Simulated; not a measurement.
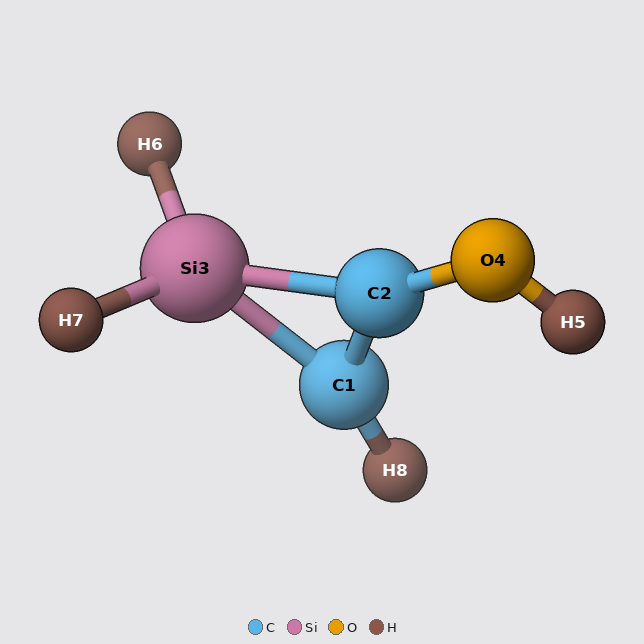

Atoms carry their numbers in the input. The geometry was computed by an optimisation with PBE0-D4/def2-TZVP. No frequency run is at hand to confirm it as a minimum.

List the bonds and their lengths.

```tsv
bond	length (Å)
C1–C2	1.335
C1–Si3	1.811
C1–H8	1.083
C2–Si3	1.801
C2–O4	1.332
Si3–H6	1.485
Si3–H7	1.485
O4–H5	0.966
```

The PBE0-D4/def2-TZVP run behind this (8 atoms in its input) took 22 s (wall time) on 2 threads of Arm Neoverse V1. The host was shared with other jobs. The program was a development build.
